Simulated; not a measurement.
# HfZrGe4: one candidate of a structure search, part 2 of 3

Where does this trial cell of HfZrGe4 go when cell and atoms are let free?

DFT PBE, scalar-relativistic, plane waves, PAW. The steps go on from the part before.

### 3 Coarse relaxation

input.yaml reads:

```yaml
crystal:
  lattice:
    - [0.0, 4.08114369, 4.08114369]
    - [4.08114369, 0.0, 4.08114369]
    - [4.08114369, 4.08114369, 0.0]
  atoms:
    - { symbol: Zr, position: [0.0, 0.0, 0.0] }
    - { symbol: Hf, position: [0.75, 0.75, 0.75] }
    - { symbol: Ge, position: [0.39205151, 0.39205151, 0.39205151] }
    - { symbol: Ge, position: [0.39205151, 0.39205151, 0.82384546] }
    - { symbol: Ge, position: [0.39205151, 0.82384546, 0.39205151] }
    - { symbol: Ge, position: [0.82384546, 0.39205151, 0.39205151] }
basis:
  ecutwfc: 420
kpoints:
  mp_grid: { grid: [4, 4, 4] }
hamiltonian:
  xc: pbe
scf:
  occupations: { method: gaussian, width: 0.1 }
  lower_state_search: "off"
output:
  forces: true
  stress: true
  eigenvalues: true
relax:
  adjacent_minimum: "off"
  f_tol: 0.04
  max_steps: 70
  cell: { stress_tol: 0.4 }
```

Run with:

```sh
> dft run input.yaml --threads 1 --pin off --max-ram 2560MiB --backend cpu --events-out ev --progress --plain --runs-dir out
```

What it wrote:

```text
Warning: RAYON_NUM_THREADS=1 ignored (pool sized by the plan → 1); use --threads N
Engine: dft, x86_64-unknown-linux-gnu
Pseudopotentials: kind: paw
Pseudopotential: Zr, paw, valence charge 12, recommended cutoff 420 eV (normal), Zr.paw
Pseudopotential: Hf, paw, valence charge 26, recommended cutoff 420 eV (normal), Hf.paw
Pseudopotential: Ge, paw, valence charge 14, recommended cutoff 420 eV (normal), Ge.paw
Functional definition: PBE
  parameter kappa = 0.804
  parameter beta = 0.06672455060314922
  exchange = pbe_x(kappa = kappa, mu = beta*pi^2/3)
  correlation = pbe_c(beta = beta)
Crystal: 6 atoms, lattice volume = 135.949 Å³
Basis set: ecut = 420 eV, 2685 PW (Γ), exchange–correlation on 80×80×80 points (8 copies of the dense FFT grid, shifted against one another)
Bands: 57, of which v1, the nominal top of the filled ones, is band 47 counted from 1 (46 counted from 0)
Symmetry: 24 space group operations
Space group: F-43m (ITA 216), of the structure as read, at distance tolerance 5.1e-5 Å
k-points: 8 of 64 (time reversal used)
Non-local potential: Zr, projectors of the file, l = 0: 3, l = 1: 2, l = 2: 2, l = 3: 2
Non-local potential: Hf, projectors of the file, l = 0: 3, l = 1: 2, l = 2: 2, l = 3: 3
Non-local potential: Ge, projectors of the file, l = 0: 2, l = 1: 2, l = 2: 3, l = 3: 1
PAW form: soft (Blöchl's): semilocal exchange-correlation on the pseudo side does not see the compensation charge
PAW one-centre angular grid: Zr, 590 points (default); XC on 64 Gauss nodes
PAW one-centre angular grid: Hf, 590 points (default); XC on 64 Gauss nodes
PAW one-centre angular grid: Ge, 590 points (default); XC on 64 Gauss nodes
Initial density: superposition of atomic densities (neutral atoms: chi_scale 0, normalization atom), corrected by the library's trained network
Initial wavefunctions: pseudopotential atomic-orbital guess
Functional: x = pbe(κ = 0.804, μ = 0.2195149727645171), c = pbe(β = 0.06672455060314922)
SCF iter   1: F=—  HF=-37082.794009 eV  |F-HF|=—  |Δ(HF+E_count)|=         —  Δρ=5.07e-3  dr2=1.05e-1  ethr=1.77e-3  ⟨swp⟩=5.9  Hψ=1485  notcnv=0
preconditioner: auto → Resta (q_TF=auto, 2.566 Å⁻¹)  ε∞=3.4  [insulator: Δε(μ)=0.098 eV  Ē_g=18.982 eV  σ=0.100 eV  W_gap=0.51  n_scr=50 (ndim 8)  ℏωp=29.2 eV  f_vac=0.000  D(μ)=7.38/eV (n_scr^D=64)  ε∞_Penn≈3.4]
SCF iter   2: F=—  HF=-37082.778795 eV  |F-HF|=—  |Δ(HF+E_count)|=   1.52e-2  Δρ=2.59e-3  dr2=2.10e-2  ethr=1.12e-4  ⟨swp⟩=1.0  Hψ=528  notcnv=0
SCF iter   3: F=—  HF=-37082.775752 eV  |F-HF|=—  |Δ(HF+E_count)|=   3.04e-3  Δρ=6.62e-4  dr2=6.29e-4  ethr=2.23e-5  ⟨swp⟩=2.0  Hψ=513  notcnv=0
SCF iter   4: F=—  HF=-37082.775533 eV  |F-HF|=—  |Δ(HF+E_count)|=   2.19e-4  Δρ=3.37e-4  dr2=1.71e-4  ethr=6.69e-7  ⟨swp⟩=2.0  Hψ=814  notcnv=0
SCF iter   5: F=—  HF=-37082.775522 eV  |F-HF|=—  |Δ(HF+E_count)|=   1.04e-5  Δρ=1.26e-4  dr2=2.48e-5  ethr=1.82e-7  ⟨swp⟩=2.0  Hψ=812  notcnv=0
SCF iter   6: F=—  HF=-37082.775505 eV  |F-HF|=—  |Δ(HF+E_count)|=   1.78e-5  Δρ=3.59e-5  dr2=1.76e-6  ethr=2.64e-8  ⟨swp⟩=2.0  Hψ=812  notcnv=0
SCF iter   7: F=—  HF=-37082.775505 eV  |F-HF|=—  |Δ(HF+E_count)|=   2.24e-7  Δρ=1.28e-5  dr2=1.56e-7  ethr=1.88e-9  ⟨swp⟩=2.0  Hψ=525  notcnv=0
SCF iter   8: F=-37082.775505 eV  HF=-37082.775505 eV  |F-HF|=3.81e-9  |Δ(HF+E_count)|=   9.62e-8  Δρ=2.86e-6  dr2=7.65e-9  ethr=1.06e-10  ⟨swp⟩=8.9  Hψ=1521  notcnv=0
SCF 1 converged in 8 iterations: F = -37082.775505 eV  dr2 = 7.65e-9
relax step   1: F+E_penalty+E_count = -37082.77550488 eV  Δ(F+E_penalty+E_count) = +0.000e0 eV  max|allowed force component| = 1.661e0 eV/Å  Δτ_max = 0.0000 Å  P = -5.881 GPa  Ω = 135.949 Å³  (8 SCF iters, dr2 threshold 1.00e-7 eV, accepted)
Crystal: 6 atoms, lattice volume = 117.037 Å³
Basis set: ecut = 420 eV, 2277 PW (Γ), exchange–correlation on 80×80×80 points (8 copies of the dense FFT grid, shifted against one another)
Initial density: handed on by an earlier stage of this run
Initial wavefunctions: those handed on with the density
iter 1 solved again at ethr=1.26e-3 eV; its pass at ethr=3.10e-3 eV (dr2=1.19e0 eV) is discarded
SCF iter   1: F=—  HF=-37084.693242 eV  |F-HF|=—  |Δ(HF+E_count)|=         —  Δρ=1.84e-2  dr2=1.17e0  ethr=1.26e-3  ⟨swp⟩=1.0  Hψ=2003  notcnv=0
preconditioner: auto → Kerker (q_TF=auto, 2.630 Å⁻¹)  [metal: Δε(μ)=0.036 eV  Ē_g=20.017 eV  σ=0.100 eV  W_gap=0.20  n_scr=26 (ndim 8)  ℏωp=32.6 eV  f_vac=0.000  D(μ)=9.21/eV (n_scr^D=112)]
SCF iter   2: F=—  HF=-37084.553155 eV  |F-HF|=—  |Δ(HF+E_count)|=   1.40e-1  Δρ=1.04e-2  dr2=3.67e-1  ethr=1.25e-3  ⟨swp⟩=2.0  Hψ=532  notcnv=0
SCF iter   3: F=—  HF=-37084.494188 eV  |F-HF|=—  |Δ(HF+E_count)|=   5.90e-2  Δρ=3.26e-3  dr2=1.86e-2  ethr=3.90e-4  ⟨swp⟩=3.0  Hψ=848  notcnv=0
SCF iter   4: F=—  HF=-37084.484044 eV  |F-HF|=—  |Δ(HF+E_count)|=   1.01e-2  Δρ=1.14e-3  dr2=1.32e-3  ethr=1.98e-5  ⟨swp⟩=2.0  Hψ=811  notcnv=0
SCF iter   5: F=—  HF=-37084.484258 eV  |F-HF|=—  |Δ(HF+E_count)|=   2.14e-4  Δρ=3.04e-4  dr2=1.02e-4  ethr=1.40e-6  ⟨swp⟩=2.0  Hψ=762  notcnv=0
SCF iter   6: F=—  HF=-37084.484075 eV  |F-HF|=—  |Δ(HF+E_count)|=   1.83e-4  Δρ=2.31e-4  dr2=6.51e-5  ethr=1.09e-7  ⟨swp⟩=2.0  Hψ=811  notcnv=0
SCF iter   7: F=—  HF=-37084.484068 eV  |F-HF|=—  |Δ(HF+E_count)|=   7.24e-6  Δρ=5.02e-5  dr2=3.82e-6  ethr=6.93e-8  ⟨swp⟩=2.0  Hψ=810  notcnv=0
SCF iter   8: F=—  HF=-37084.484068 eV  |F-HF|=—  |Δ(HF+E_count)|=   2.19e-7  Δρ=1.65e-5  dr2=3.55e-7  ethr=6.38e-10  ⟨swp⟩=7.9  Hψ=2065  notcnv=0
SCF iter   9: F=-37084.484068 eV  HF=-37084.484068 eV  |F-HF|=2.07e-8  |Δ(HF+E_count)|=   2.62e-7  Δρ=2.94e-6  dr2=1.12e-8  ethr=3.77e-10  ⟨swp⟩=4.0  Hψ=1317  notcnv=0
SCF 2 converged in 9 iterations: F = -37084.484068 eV  dr2 = 1.12e-8
relax step   2: F+E_penalty+E_count = -37084.48406758 eV  Δ(F+E_penalty+E_count) = -1.709e0 eV  max|allowed force component| = 5.726e-1 eV/Å  Δτ_max = 0.1595 Å  P = -2.090 GPa  Ω = 117.037 Å³  energy of the carried Pulay correction = +3.591e-3 eV  (9 SCF iters, dr2 threshold 6.00e-7 eV, accepted)
Crystal: 6 atoms, lattice volume = 108.619 Å³
Basis set: ecut = 420 eV, 2109 PW (Γ), exchange–correlation on 80×80×80 points (8 copies of the dense FFT grid, shifted against one another)
iter 1 solved again at ethr=4.18e-4 eV; its pass at ethr=3.10e-3 eV (dr2=3.93e-1 eV) is discarded
SCF iter   1: F=—  HF=-37084.676583 eV  |F-HF|=—  |Δ(HF+E_count)|=         —  Δρ=1.12e-2  dr2=3.89e-1  ethr=4.18e-4  ⟨swp⟩=1.0  Hψ=1968  notcnv=0
preconditioner: auto → Kerker (q_TF=auto, 2.663 Å⁻¹)  [metal: Δε(μ)=0.091 eV  Ē_g=20.334 eV  σ=0.100 eV  W_gap=0.43  n_scr=26 (ndim 8)  ℏωp=33.8 eV  f_vac=0.000  D(μ)=7.34/eV (n_scr^D=64)]
SCF iter   2: F=—  HF=-37084.620791 eV  |F-HF|=—  |Δ(HF+E_count)|=   5.58e-2  Δρ=4.70e-3  dr2=5.00e-2  ethr=4.14e-4  ⟨swp⟩=2.0  Hψ=553  notcnv=0
SCF iter   3: F=—  HF=-37084.612305 eV  |F-HF|=—  |Δ(HF+E_count)|=   8.49e-3  Δρ=1.75e-3  dr2=4.83e-3  ethr=5.32e-5  ⟨swp⟩=2.1  Hψ=626  notcnv=0
SCF iter   4: F=—  HF=-37084.610574 eV  |F-HF|=—  |Δ(HF+E_count)|=   1.73e-3  Δρ=9.75e-4  dr2=1.25e-3  ethr=5.13e-6  ⟨swp⟩=2.0  Hψ=833  notcnv=0
SCF iter   5: F=—  HF=-37084.610427 eV  |F-HF|=—  |Δ(HF+E_count)|=   1.47e-4  Δρ=3.16e-4  dr2=1.32e-4  ethr=1.33e-6  ⟨swp⟩=2.9  Hψ=841  notcnv=0
SCF iter   6: F=—  HF=-37084.610348 eV  |F-HF|=—  |Δ(HF+E_count)|=   7.82e-5  Δρ=1.13e-4  dr2=1.76e-5  ethr=1.41e-7  ⟨swp⟩=2.0  Hψ=833  notcnv=0
SCF iter   7: F=—  HF=-37084.610346 eV  |F-HF|=—  |Δ(HF+E_count)|=   2.08e-6  Δρ=4.50e-5  dr2=2.82e-6  ethr=1.87e-8  ⟨swp⟩=2.0  Hψ=832  notcnv=0
SCF iter   8: F=-37084.610347 eV  HF=-37084.610347 eV  |F-HF|=1.92e-7  |Δ(HF+E_count)|=   3.36e-7  Δρ=1.05e-5  dr2=1.59e-7  ethr=6.38e-10  ⟨swp⟩=5.8  Hψ=1959  notcnv=0
SCF 3 converged in 8 iterations: F = -37084.610347 eV  dr2 = 1.59e-7
relax step   3: F+E_penalty+E_count = -37084.61034655 eV  Δ(F+E_penalty+E_count) = -1.263e-1 eV  max|allowed force component| = 2.456e-3 eV/Å  Δτ_max = 0.0774 Å  P = +3.543 GPa  Ω = 108.619 Å³  energy of the carried Pulay correction = +5.369e-3 eV  (8 SCF iters, dr2 threshold 6.00e-7 eV, accepted)
[... 13 lines left out ...]
relax step   4: F+E_penalty+E_count = -37084.65465935 eV  Δ(F+E_penalty+E_count) = -4.431e-2 eV  max|allowed force component| = 4.707e-2 eV/Å  Δτ_max = 0.0029 Å  P = -0.791 GPa  Ω = 114.117 Å³  energy of the carried Pulay correction = +4.195e-3 eV  (8 SCF iters, dr2 threshold 6.00e-7 eV, accepted)
[... 10 lines left out ...]
relax step   5: F+E_penalty+E_count = -37084.65824204 eV  Δ(F+E_penalty+E_count) = -3.583e-3 eV  max|allowed force component| = 2.612e-3 eV/Å  Δτ_max = 0.0057 Å  P = -0.004 GPa  Ω = 113.101 Å³  energy of the carried Pulay correction = +4.408e-3 eV  (6 SCF iters, dr2 threshold 6.00e-7 eV, accepted)
Initial wavefunctions: pseudopotential atomic-orbital guess (no wavefunctions were taken with the density)
iter 1 solved again at ethr=2.68e-8 eV; its pass at ethr=3.10e-3 eV (dr2=2.52e-5 eV) is discarded
SCF iter   1: F=—  HF=-37084.654143 eV  |F-HF|=—  |Δ(HF+E_count)|=         —  Δρ=1.20e-4  dr2=3.24e-6  ethr=2.68e-8  ⟨swp⟩=3.1  Hψ=2631  notcnv=0
preconditioner: auto → Kerker (q_TF=auto, 2.645 Å⁻¹)  [metal: Δε(μ)=0.024 eV  Ē_g=20.331 eV  σ=0.100 eV  W_gap=0.13  n_scr=26 (ndim 8)  ℏωp=33.1 eV  f_vac=0.000  D(μ)=7.53/eV (n_scr^D=64)]
SCF iter   2: F=—  HF=-37084.654126 eV  |F-HF|=—  |Δ(HF+E_count)|=   1.74e-5  Δρ=1.13e-4  dr2=7.49e-6  ethr=3.44e-9  ⟨swp⟩=3.0  Hψ=887  notcnv=0
SCF iter   3: F=—  HF=-37084.654127 eV  |F-HF|=—  |Δ(HF+E_count)|=   1.06e-6  Δρ=5.88e-5  dr2=1.95e-6  ethr=3.44e-9  ⟨swp⟩=2.0  Hψ=833  notcnv=0
SCF iter   4: F=—  HF=-37084.654127 eV  |F-HF|=—  |Δ(HF+E_count)|=   1.49e-7  Δρ=1.15e-5  dr2=1.65e-7  ethr=2.08e-9  ⟨swp⟩=2.0  Hψ=607  notcnv=0
SCF iter   5: F=—  HF=-37084.654126 eV  |F-HF|=—  |Δ(HF+E_count)|=   2.12e-7  Δρ=5.22e-6  dr2=2.70e-8  ethr=1.75e-10  ⟨swp⟩=2.0  Hψ=833  notcnv=0
SCF iter   6: F=-37084.654126 eV  HF=-37084.654126 eV  |F-HF|=1.11e-9  |Δ(HF+E_count)|=   1.04e-8  Δρ=1.52e-6  dr2=2.46e-9  ethr=4.09e-12  ⟨swp⟩=2.2  Hψ=1696  notcnv=0
SCF 6 converged in 6 iterations: F = -37084.654126 eV  dr2 = 2.46e-9
relax step   6: F+E_penalty+E_count = -37084.65412644 eV  Δ(F+E_penalty+E_count) = +4.116e-3 eV  max|allowed force component| = 2.681e-3 eV/Å  Δτ_max = 0.0000 Å  P = -0.009 GPa  Ω = 113.101 Å³  stress off target by 8.57e-3 GPa  SCF on the basis re-selected at this cell (its energy is not comparable with the rows above)  (6 SCF iters)
basis re-selected at this cell: Δ(F+E_penalty+E_count) = +4.116e-3 eV, ΔP = -0.004 GPa vs the last step (what re-selecting the basis moved, of the pressure what is left beyond the Pulay correction that the steps carried, after the strain that the cell walked since its last selection, with what the two solves' SCF thresholds leave and, on support functions, any second-order correction that the steps lacked; it is no measure of the basis error at this ecutwfc). This SCF's stress stands 8.57e-3 GPa from its target on what of the cell is left free (relax.cell.stress_tol is 4.00e-1 GPa) and its largest allowed force component is 2.68e-3 eV/Å (relax.f_tol is 4.00e-2 eV/Å): within both
SCF converged after 6 iterations
Free energy (F): -37084.654126 eV
Harris-Foulkes:  -37084.654126 eV  (|F-HF|=1.11e-9)
Internal energy: -37084.616467 eV  (E = F + TS)
E sigma→0 (E₀):  -37084.635297 eV
Entropy (-TS):   -0.037659 eV (-6.277 meV/atom)
Fermi energy:    14.779025 eV
--- Per-component energies (eV) ---
  E_band       = -469.417080
  E_kinetic    = 1200.013810
  E_local      = -14620.804743  (includes V_loc(G=0)·N_el)
  E_nonlocal   = 503.313270
  E_hartree    = 6528.595594
  E_xc         = -765.313486
  E_vxc        = -717.333343  (∫ρ·V_xc dr)
  E_paw        = -17952.151672  (= ΣΔE_a)
  E_vpaw       = 108.198452  (= ΣTr[D̂ρ^β])
  E_aug_tail   = 0.001268  (compensation charges beyond the density's cutoff)
  E_ewald      = -11978.270508
  E_smearing   = -0.037659  (= −TS)
  E_closure    = 0.000000  (closes the sum)
  Σ components = -37084.654126   (vs F -37084.654126, Δ=0.00e0)
--- Forces (eV/Å), atoms counted from 1 ---
  atom   1  Zr     0.00000000    -0.00000000    -0.00000000
  atom   2  Hf     0.00000000    -0.00000000    -0.00000000
  atom   3  Ge    -0.00268084    -0.00268084    -0.00268084
  atom   4  Ge     0.00268084     0.00268084    -0.00268084
  atom   5  Ge     0.00268084    -0.00268084     0.00268084
  atom   6  Ge    -0.00268084     0.00268084     0.00268084
  max |Σ_I F_I| component: 1.41e-16 eV/Å
--- Stress (GPa, compression-positive) ---
       -0.008575       0.000000       0.000000
        0.000000      -0.008575      -0.000000
        0.000000      -0.000000      -0.008575
  P = ⅓ Tr σ = -0.0086 GPa (-0.086 kbar)
--- Band table (eV; the first three rows and the last of 8) ---
  k-point 0: bands = ["-48.0116", "-34.6492", "-16.6359", "-16.6359", "-16.6359", "-12.6785", "-12.6785", "-12.6785", "-10.1524", "-10.0632", "-10.0632", "-10.0632", "-10.0461", "-10.0461", "-9.9066", "-9.9066", "-9.9066", "-9.8893", "-9.8893", "-9.8893", "-9.8630", "-9.8630", "-9.8630", "-9.8525", "-9.8525", "-9.7938", "-9.7938", "-9.7938", "1.6186", "1.9930", "1.9930", "1.9930", "2.0048", "2.0048", "2.0048", "2.0224", "8.1417", "8.1417", "8.1417", "8.2816", "10.2217", "10.2217", "10.2217", "10.9305", "10.9305", "13.6479", "15.3187", "15.3187", "15.3187", "17.2216", "17.2216", "18.3006", "18.3006", "18.3006", "18.8452", "18.8452", "18.8452"]
  k-point 1: bands = ["-48.0116", "-34.6492", "-16.6365", "-16.6362", "-16.6362", "-12.6802", "-12.6779", "-12.6779", "-10.1291", "-10.0539", "-10.0533", "-10.0533", "-10.0211", "-10.0211", "-9.9226", "-9.9066", "-9.9004", "-9.9004", "-9.8942", "-9.8942", "-9.8729", "-9.8729", "-9.8631", "-9.8546", "-9.8546", "-9.8204", "-9.8204", "-9.7938", "1.9760", "1.9936", "1.9936", "1.9939", "2.0042", "2.0042", "2.0048", "2.0777", "5.8187", "7.7261", "7.7261", "9.1391", "10.6520", "10.6520", "11.6795", "11.7750", "11.7750", "14.3851", "15.0623", "15.0623", "15.3583", "16.5051", "16.5051", "17.1040", "17.3325", "17.3325", "18.8673", "18.8673", "19.3068"]
  k-point 2: bands = ["-48.0116", "-34.6492", "-16.6371", "-16.6365", "-16.6365", "-12.6816", "-12.6773", "-12.6773", "-10.1070", "-10.0496", "-10.0496", "-10.0193", "-9.9764", "-9.9524", "-9.9524", "-9.9410", "-9.9410", "-9.9106", "-9.8916", "-9.8916", "-9.8733", "-9.8733", "-9.8633", "-9.8624", "-9.8624", "-9.8488", "-9.8488", "-9.7939", "1.9912", "1.9941", "1.9941", "2.0036", "2.0036", "2.0049", "2.0141", "2.7610", "4.3948", "7.4425", "7.4425", "8.9806", "10.9951", "10.9951", "13.0369", "13.0369", "13.2452", "14.3469", "14.3469", "15.1448", "15.5072", "15.9528", "15.9528", "16.4582", "17.2504", "17.2504", "17.8125", "17.8125", "17.9329"]
  k-point 7: bands = ["-48.0116", "-34.6492", "-16.6383", "-16.6376", "-16.6351", "-12.6816", "-12.6780", "-12.6767", "-10.0507", "-10.0449", "-10.0342", "-10.0335", "-9.9704", "-9.9674", "-9.9575", "-9.9510", "-9.9070", "-9.9060", "-9.8989", "-9.8978", "-9.8817", "-9.8815", "-9.8662", "-9.8639", "-9.8611", "-9.8597", "-9.8397", "-9.8392", "1.9932", "1.9934", "1.9940", "2.0034", "2.0038", "2.0039", "2.0157", "3.5732", "3.7004", "6.7200", "6.8110", "10.8343", "11.1600", "11.3338", "11.4259", "13.6623", "13.7025", "14.5691", "14.6213", "14.6881", "14.7056", "15.6847", "15.7632", "17.3493", "17.4717", "17.4863", "17.5448", "18.2196", "18.5156"]
--- Relaxed structure (5 steps of the walk, 5 accepted, 1 SCFs on fresh bases) ---
  F+E_penalty+E_count = -37084.65412644 eV   max|allowed force component| = 2.681e-3 eV/Å   (the final SCF, on the basis selected at the relaxed cell)
  cell:  # Å, volume = 113.1012 Å³
    - [-1.36301201879957e-33, 3.838360026166209, 3.838360026166209]
    - [3.838360026166209, -2.445778575789883e-33, 3.838360026166209]
    - [3.838360026166209, 3.838360026166209, -3.4011608319578064e-33]
  atoms:
    - { symbol: Zr, position: [2.9298122382696817e-17, 3.102492120588547e-17, 3.081239211995456e-17] }
    - { symbol: Hf, position: [0.75, 0.75, 0.75] }
    - { symbol: Ge, position: [0.37548813801486874, 0.37548813801486874, 0.37548813801486874] }
    - { symbol: Ge, position: [0.37548813801486874, 0.37548813801486874, 0.8735355859553939] }
    - { symbol: Ge, position: [0.37548813801486874, 0.8735355859553939, 0.3754881380148687] }
    - { symbol: Ge, position: [0.8735355859553939, 0.37548813801486874, 0.3754881380148687] }
```

Run time: 72 s. Hardware: 1 thread of Intel Xeon at 2.50GHz (Skylake/Cascade Lake), shared host; peak memory 0.45 GiB.

Relaxation path:

```
step  energy from step 1 (eV/cell)  largest force component (eV/Å)  pressure (GPa)  volume (Å³)
   1                        0.0000                          1.6612           -5.88       135.95
   2                       -1.7086                          0.5726           -2.09       117.04
   3                       -1.8348                          0.0025            3.54       108.62
   4                       -1.8792                          0.0471           -0.79       114.12
   5                       -1.8827                          0.0026            0.00       113.10
   6                       -1.8786                          0.0027           -0.01       113.10
```

Step 1 is the start. Step 6 repeats the geometry before it on a plane-wave basis chosen anew for that cell, so its energy need not be comparable with the rows above.

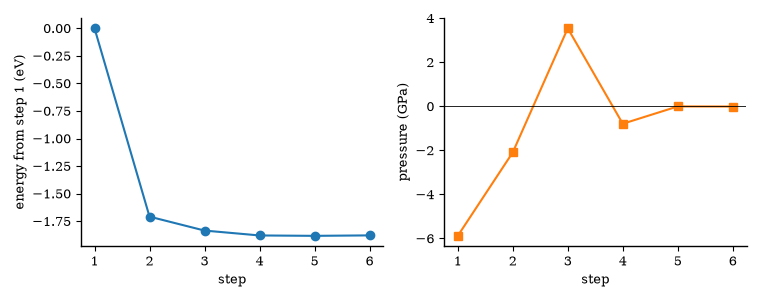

Energy and pressure along the relaxation.

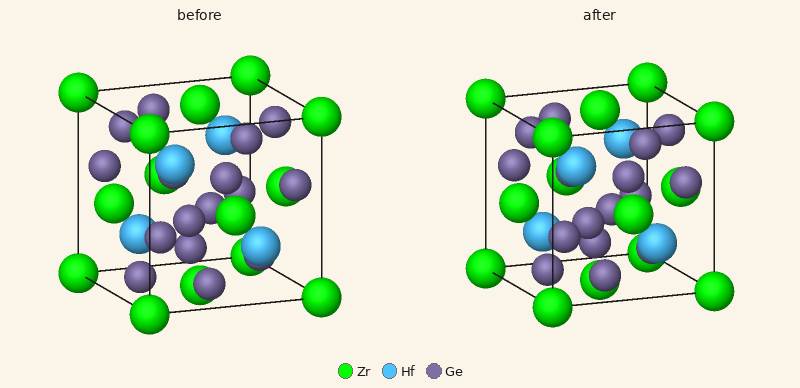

Before and after, at one scale.

Lengths and angles in the start's conventional setting:

|  | before | after | change |
| --- | --- | --- | --- |
| a (Å) | 8.162 | 7.677 | -5.9 % |
| b (Å) | 8.162 | 7.677 | -5.9 % |
| c (Å) | 8.162 | 7.677 | -5.9 % |
| volume (Å³/atom) | 22.66 | 18.85 | -16.8 % |
| shortest distance (Å) | 2.492 | 2.704 | +8.5 % |
| space group (0.01 Å) | F-43m | F-43m | same |

Forces and stress were held to the start's 24 operations: a distortion of lower symmetry was not tested.

### 4 Spin check on a coarse mesh

input.yaml reads:

```yaml
crystal:
  lattice:
    - [0.0, 3.8383600262, 3.8383600262]
    - [3.8383600262, 0.0, 3.8383600262]
    - [3.8383600262, 3.8383600262, 0.0]
  atoms:
    - { symbol: Zr, position: [0.0, 0.0, 0.0], spin: 1.0 }
    - { symbol: Hf, position: [0.25, 0.25, 0.25] }
    - { symbol: Ge, position: [0.624511862, 0.126464414, 0.624511862] }
    - { symbol: Ge, position: [0.624511862, 0.624511862, 0.624511862] }
    - { symbol: Ge, position: [0.126464414, 0.624511862, 0.624511862] }
    - { symbol: Ge, position: [0.624511862, 0.624511862, 0.126464414] }
basis:
  ecutwfc: 420
kpoints:
  mp_grid: { grid: [4, 4, 4] }
hamiltonian:
  xc: pbe
scf:
  occupations: { method: gaussian, width: 0.1 }
  lower_state_search: "off"
output:
  forces: true
  stress: true
  eigenvalues: true
  populations: true
magnetization:
  spin_polarized: true
```

Run with:

```sh
> dft run input.yaml --threads 1 --pin off --max-ram 2560MiB --backend cpu --events-out ev --progress --plain --runs-dir out
```

What it wrote, shortened:

```text
[...]
SCF converged after 18 iterations
Magnetization: -0.0000 μB (47.0000 up, 47.0000 down)
Absolute magnetization: 0.0000 μB (∫|ρ↑−ρ↓|, with the PAW one-centre terms)
Spin contamination: 0.0000 ħ² per cell (⟨S²⟩ above its minimum at these occupations)
[...]
        0.000000      -0.000000      -0.008617
  P = ⅓ Tr σ = -0.0086 GPa (-0.086 kbar)
--- Band table (eV; the first three rows and the last of 16) ---
[...]
--- Löwdin populations: 6 sites ---
  site symbol       q [e]    m [muB]
     0     Zr     11.5751    -0.0000
     1     Hf     25.6136    -0.0000
     2     Ge     14.1305    -0.0000
     3     Ge     14.1305    -0.0000
     4     Ge     14.1305    -0.0000
     5     Ge     14.1305    -0.0000
  spilling = 0.003078 (of n_electrons = 94.000000)
```

Wall time 31 s (1 thread of Intel Xeon at 2.50GHz (Skylake/Cascade Lake), shared host); peak memory 0.45 GiB.

By site:

```csv
atom,Löwdin electrons
Zr1,11.57
Hf2,25.61
Ge3,14.13
Ge4,14.13
Ge5,14.13
Ge6,14.13
```

The Löwdin counts miss 0.29 of the 94 electrons, which the atomic orbitals do not span, so they are no charges.

The same cell is solved with trial moments on Zr. The largest site moment that stays is 0.00 μB and the cell's total 0.00 μB. The workflow keeps spin only above 0.25 μB on a site, so the next run goes without spin.

[end of part 2 of 3]
